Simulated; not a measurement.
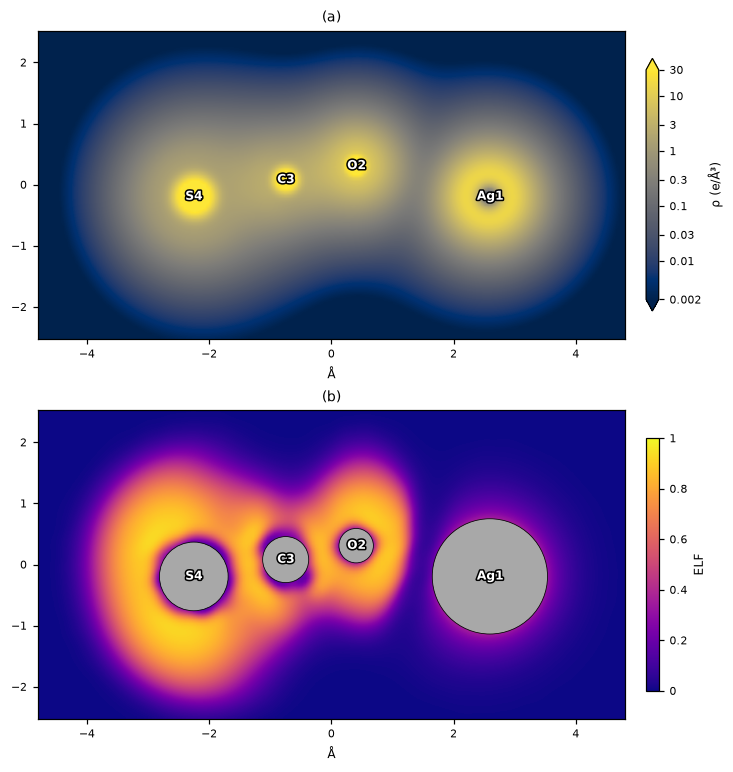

Figure 1: CAgOS (charge +1). (a) electron density; (b) electron localisation function on the molecular plane. Grey discs cover the atomic cores in the ELF map.

Geometry: PBE0-D4/def2-TZVP; core potentials replace the inner electrons of Ag.

The calculation used RKS PBE0-D4/def2-TZVPPD.

Question: What does the map show?

Answer: The section cuts through Ag, O, C and S sites.
C–O (1.18 Å): ρ at the midpoint is about 3.6 e/Å³; the ELF peaks at about 0.85 between the atoms (a multiple bond).
C–S (1.53 Å): ρ is about 1.8 e/Å³ halfway; the ELF peaks at about 0.85 between the atoms; a covalent bond.
Ag–O (2.24 Å): the density is about 0.39 e/Å³ at the midpoint; the ELF is about 0.10 at the midpoint.
The ELF also peaks beside S4, away from the bonds: lone-pair regions.

Timing: the PBE0-D4/def2-TZVPPD run behind this (4 atoms in its input) took 2.7 s on 4 threads of Arm Neoverse N1. The host was shared, so the time is rough. The program was a development build.
